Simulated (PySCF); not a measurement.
# C5H6FO2Si (doublet): what the fields show

The calculation's input:

```
{"job": {"kind": "epr", "basis": "pcH-1"}, "charge": 0, "multiplicity": 2}
C      3.270570    -0.629214    -0.602538
C      1.987235    -0.690348    -0.287195
F      1.502509    -1.844910     0.233685
Si     0.703424     0.687064    -0.417303
C     -0.565164     0.948150     1.035872
O     -0.662524     1.431800     2.153686
C     -1.491614     0.291871     0.177932
C     -2.896866    -0.107145     0.337472
O     -0.795530     0.020954    -0.953773
H      3.930603    -1.468291    -0.461367
H      3.681306     0.272577    -1.013057
H      1.088377     1.740765    -1.338112
H     -3.499891     0.291863    -0.480262
H     -2.986016    -1.195207     0.302741
H     -3.270832     0.258060     1.290306
```

Run with:

```sh
OMP_NUM_THREADS=1 python probes_run.py task.json out
```

Geometry: GFN2-xTB.

Method: PySCF, UKS B3LYP, pcH-1 on C F H O Si, non-relativistic, mean-field spin-orbit, GIAO.

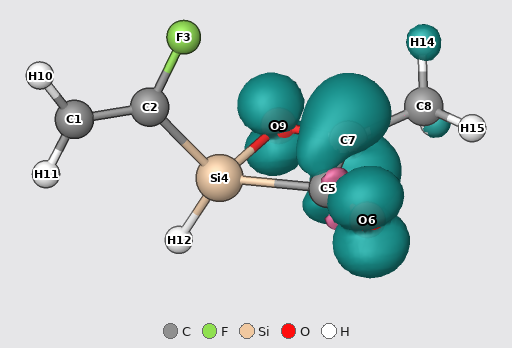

Figure 1. Isosurfaces of the spin density (α minus β) at +0.03 (teal) and −0.03 e/Å³ (pink), seen at a tilt.

Question: Where is the unpaired spin?

Answer: The unpaired spin (1 electron) lies mostly on C7 (about 0.4), O6 (about 0.3), O9 (about 0.2) and C5 (about 0.1), in electrons by Hirshfeld's partition.

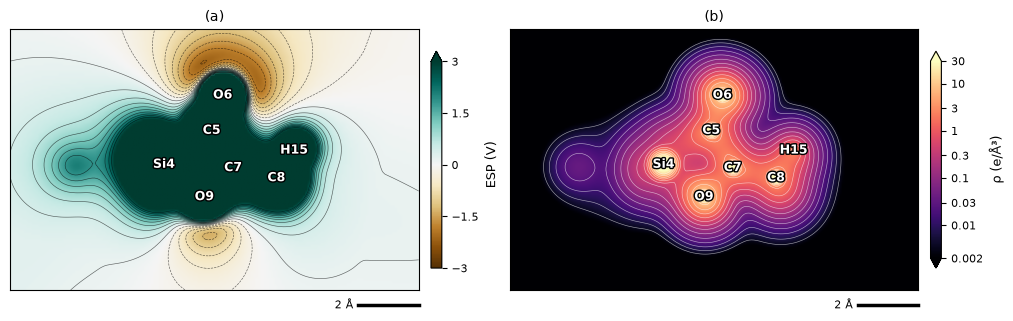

Figure 2. (a) electrostatic potential; (b) electron density on the plane of atoms C5, C7 and O9.

Question: Interpret the plot.

Answer:
- Atoms in the plane: Si, C, O and H.
- C–O (1.22 Å): ρ at the midpoint is about 3.2 e/Å³.
- Si–O (1.73 Å): ρ at the midpoint is about 1 e/Å³.
- C–H (1.09 Å): ρ at the midpoint is about 2 e/Å³.
- C–O (1.36 Å): ρ is about 2.3 e/Å³ halfway, with its minimum of 2 e/Å³ about 0.5 Å from C.
- In this plane, outside the dense part of the molecule, the potential is most negative (−2.2 V) near O6.

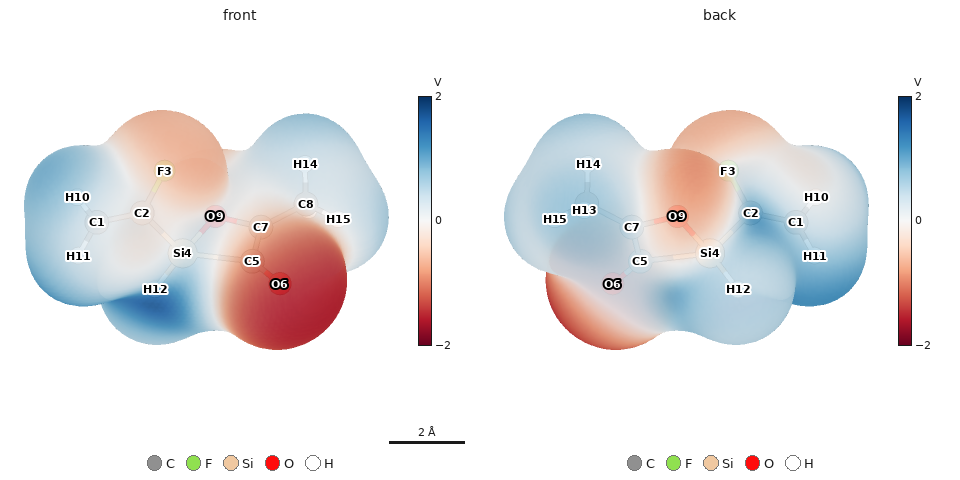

Figure 3. The molecular electrostatic potential painted on the density surface at 0.001 e/bohr³, seen from the front and from behind; the colour scale runs from red (negative) to blue (positive).

Question: Which sites attract a positive test charge, and which a negative one?

Answer: A positive charge is drawn to the negative regions and a negative charge to the positive ones. The most negative region (about −1.6 V) lies over O6, the most positive (about +1.6 V) over Si4. O6 is a likely acceptor of a hydrogen bond.

The PySCF run behind this (15 atoms in its input) took 3.9 min (wall time) on one thread of Intel Xeon at 2.5 GHz, with a peak memory of 1.1 GiB. The host was shared with other jobs.
